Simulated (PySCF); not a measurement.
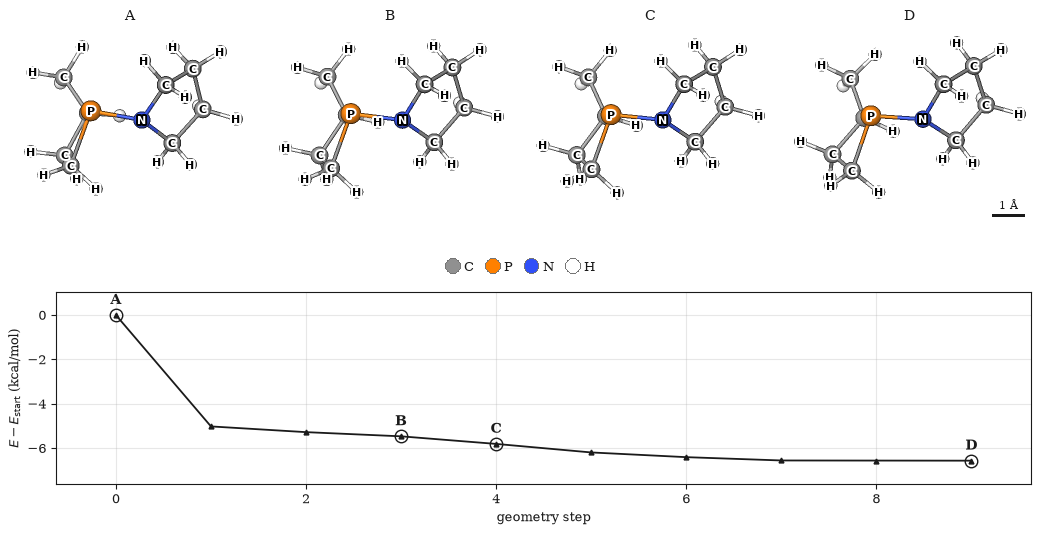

Frames of a relaxation of C8H16NP, marked on the history of the run. A ball-and-stick model, seen from a free direction.

The start comes from GFN2-xTB. Its atoms were then displaced at random by about 0.01 Å.

The calculation used PBE0-D3(BJ)/def2-SVP geometry optimisation, gas phase (PySCF 2.14.0, density-fitted response routines). 

Question: What happens along the run?

Answer: The atom that moves furthest after the best rigid fit is an H atom (0.85 Å). By element the largest moves are H 0.85 Å, C 0.40 Å, P 0.18 Å, N 0.11 Å. Among the contacts that change: C–H 1.143 → 1.102 Å, C–H 1.060 → 1.100 Å, C–C 1.502 → 1.538 Å, C–P 1.918 → 1.892 Å. Among the angles between lasting bonds that change: C–P–N 102.6° → 107.2°, C–C–P 93.1° → 88.5°, C–C–C 115.3° → 119.6°. After 9 geometry steps the energy has fallen by 6.56 kcal/mol. From step 0 to 3: an H atom moves most (0.31 Å), energy −5.47 kcal/mol. From step 3 to 4: an H atom moves most (0.20 Å), energy −0.34 kcal/mol. From step 4 to 9: an H atom moves most (0.34 Å), energy −0.76 kcal/mol.

```csv
step,"E − E(0), kcal/mol"
0,0.00
1,-5.02
2,-5.28
3,-5.47
4,-5.81
5,-6.19
6,-6.40
7,-6.55
8,-6.56
9,-6.56
```

Run time: the PBE0-D3(BJ)/def2-SVP geometry optimisation behind this (26 atoms in its input) took 5.3 min (wall time) on one thread of Arm Neoverse V2, with a peak memory of 0.97 GiB. The host was shared with other jobs.
